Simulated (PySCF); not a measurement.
**C2H13NOSi3: density, localisation and related maps**

```json
{"atom": "C", "x (Å)": "-1.8131", "y (Å)": "1.8575", "z (Å)": "0.2100"}
{"atom": "Si", "x (Å)": "-1.3008", "y (Å)": "0.4473", "z (Å)": "1.3783"}
{"atom": "Si", "x (Å)": "0.1554", "y (Å)": "-0.9676", "z (Å)": "0.2476"}
{"atom": "C", "x (Å)": "-0.7704", "y (Å)": "-2.0167", "z (Å)": "-1.0651"}
{"atom": "O", "x (Å)": "0.5758", "y (Å)": "-1.9744", "z (Å)": "1.4835"}
{"atom": "Si", "x (Å)": "2.0457", "y (Å)": "-0.0800", "z (Å)": "-0.7687"}
{"atom": "N", "x (Å)": "2.0039", "y (Å)": "1.5982", "z (Å)": "-0.3587"}
{"atom": "H", "x (Å)": "-2.3898", "y (Å)": "1.4840", "z (Å)": "-0.6311"}
{"atom": "H", "x (Å)": "-0.9437", "y (Å)": "2.3684", "z (Å)": "-0.1932"}
{"atom": "H", "x (Å)": "-2.4232", "y (Å)": "2.5957", "z (Å)": "0.7203"}
{"atom": "H", "x (Å)": "-0.6885", "y (Å)": "1.0768", "z (Å)": "2.5647"}
{"atom": "H", "x (Å)": "-2.5447", "y (Å)": "-0.1602", "z (Å)": "1.8890"}
{"atom": "H", "x (Å)": "-1.6146", "y (Å)": "-2.5430", "z (Å)": "-0.6265"}
{"atom": "H", "x (Å)": "-0.1219", "y (Å)": "-2.7656", "z (Å)": "-1.5159"}
{"atom": "H", "x (Å)": "-1.1547", "y (Å)": "-1.3970", "z (Å)": "-1.8692"}
{"atom": "H", "x (Å)": "1.0528", "y (Å)": "-2.7885", "z (Å)": "1.3459"}
{"atom": "H", "x (Å)": "3.3237", "y (Å)": "-0.7411", "z (Å)": "-0.4037"}
{"atom": "H", "x (Å)": "2.0595", "y (Å)": "-0.0595", "z (Å)": "-2.2381"}
{"atom": "H", "x (Å)": "2.6840", "y (Å)": "2.2139", "z (Å)": "-0.7744"}
{"atom": "H", "x (Å)": "1.8592", "y (Å)": "1.8624", "z (Å)": "0.6024"}
```

Geometry: GFN2-xTB.

All numbers below come from PBE0/pcSseg-1, SCF density, gas phase, non-relativistic (PySCF).

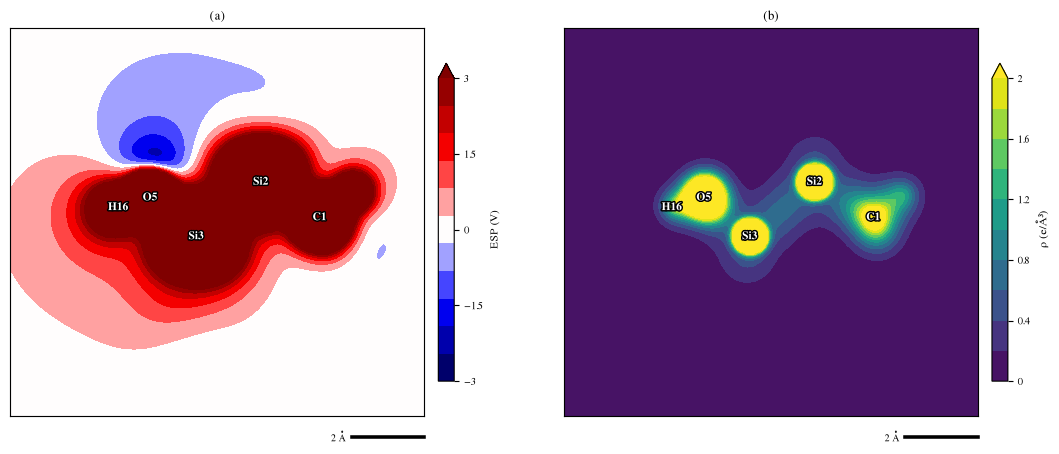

Figure 1. (a) molecular electrostatic potential; (b) total electron density on the plane of atoms Si2, Si3 and O5.

Question: What does the map show?

Answer: The plane passes through C, Si, O and H nuclei. Si–O (1.65 Å): ρ at the midpoint is about 1.1 e/Å³. C–Si (1.90 Å): ρ at the midpoint is about 0.9 e/Å³. Si–Si (2.32 Å): ρ is about 0.68 e/Å³ halfway. O–H (0.95 Å): the density is about 3.7 e/Å³ at the midpoint. In this plane, outside the dense part of the molecule, the potential is most negative (−2.0 V) near O5.

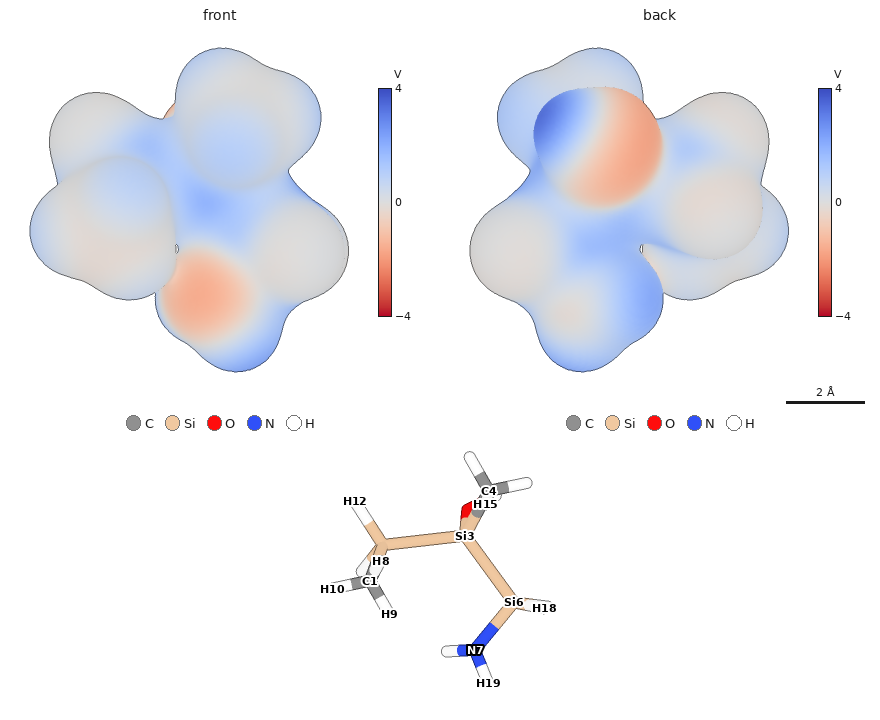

Figure 2. The electrostatic potential painted on the density surface at 0.004 e/bohr³, seen from the front and from behind; red is negative and blue positive. The bare structure is drawn below in the same view.

Question: Where is the surface potential most negative and most positive?

Answer: The most negative region (about −1.7 V) lies over O5, the most positive (about +3.0 V) over H16. O5 is a likely acceptor of a hydrogen bond.

Question: How polar is the molecule by this calculation?

Answer: Its dipole moment is 1.26 D.

The PBE0/pcSseg-1 NMR shielding run behind this (20 atoms in its input) took 45 s (wall time) on one thread of Arm Neoverse V2, with a peak memory of 0.92 GiB. The host was shared with other jobs, which can slow a run.
